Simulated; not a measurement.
```sh
dft run in.yaml --threads 2 --pin off --events-out ev --progress --plain --max-ram 4352MiB
```

```yaml
crystal:
  periodic: [false, false, false]
  atoms:
    - {symbol: C, position_ang: [-0.236400, -0.613998, 0.346354]}
    - {symbol: B, position_ang: [1.133588, -0.984905, 0.650721]}
    - {symbol: F, position_ang: [2.320307, -1.240879, 0.872952]}
    - {symbol: Si, position_ang: [-0.345888, 1.074326, -0.672481]}
    - {symbol: H, position_ang: [0.251677, 2.104792, 0.199834]}
    - {symbol: H, position_ang: [0.431773, 0.846389, -1.906878]}
    - {symbol: H, position_ang: [-1.794675, 1.234156, -0.892942]}
    - {symbol: H, position_ang: [-0.704896, -1.403267, -0.257923]}
    - {symbol: H, position_ang: [-0.801055, -0.483413, 1.279778]}
basis:
  gaussian: {orbitals: def2-TZVPP}
total_charge: 1
hamiltonian: {xc: pbe0, dispersion: d4}
output: {orbitals: {seedname: orbitals}}
```

What structure does this define?

The species is CH5BFSi(+). Coordination: 1 C tetrahedral; 1 B linear; 1 Si tetrahedral.

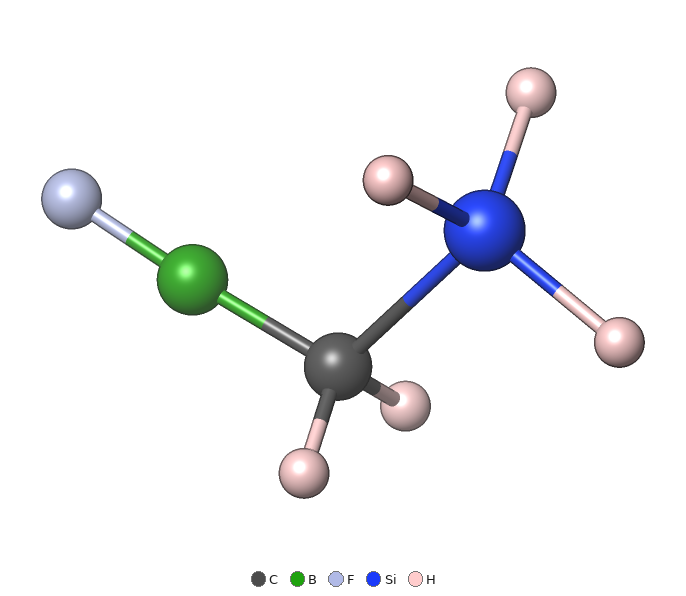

Timing: the PBE0-D4/def2-TZVPP run behind this (9 atoms in its input) took 3.2 s on 2 threads of Arm Neoverse V2. The host was shared, so the time is rough. The program was a development build.
